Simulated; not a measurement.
# Neighbours in ZrC, shell by shell

ZrC, cubic, space group Pm3̄m (No. 221), a = 2.871 Å. This is the relaxed structure, by LDA.

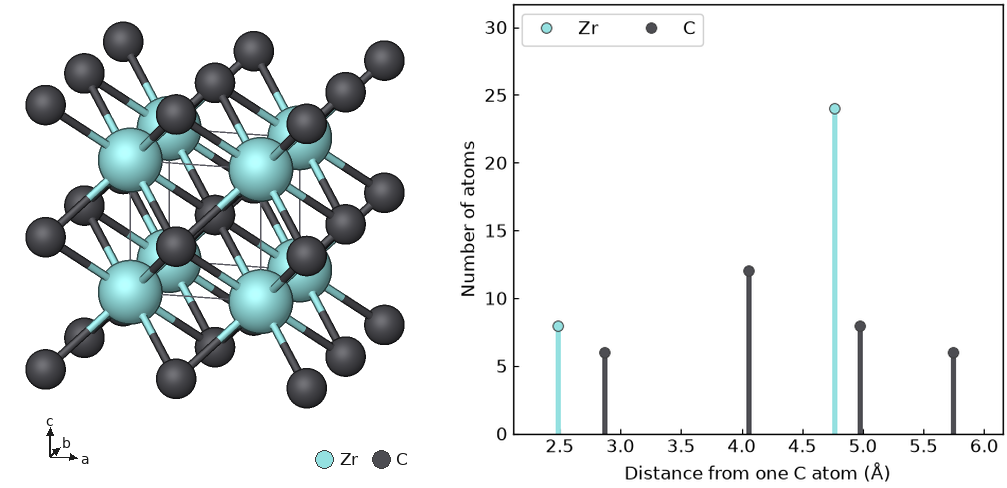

Counting outward from one C, the atoms come in shells: 8 Zr at 2.49 Å, 6 C at 2.87 Å, 12 C at 4.06 Å and 24 Zr at 4.76 Å. A pair distribution function has its peaks at these distances, each broadened by the atoms' motion. The nearest other C atoms lie 2.87 Å away, 1.15 times as far as the first shell.

| distance (Å) | element | atoms |
| --- | --- | --- |
| 2.486 | Zr | 8 |
| 2.871 | C | 6 |
| 4.060 | C | 12 |
| 4.760 | Zr | 24 |
| 4.972 | C | 8 |
| 5.741 | C | 6 |

This arrangement was built for the calculation; it isn't taken from a measured crystal.

Measured cost: 1.4 s on 4 threads of Arm Neoverse V2, shared host (cell relaxation, LDA, ZrC, 2 atoms, k-mesh 12×12×12, cutoff 420 eV).
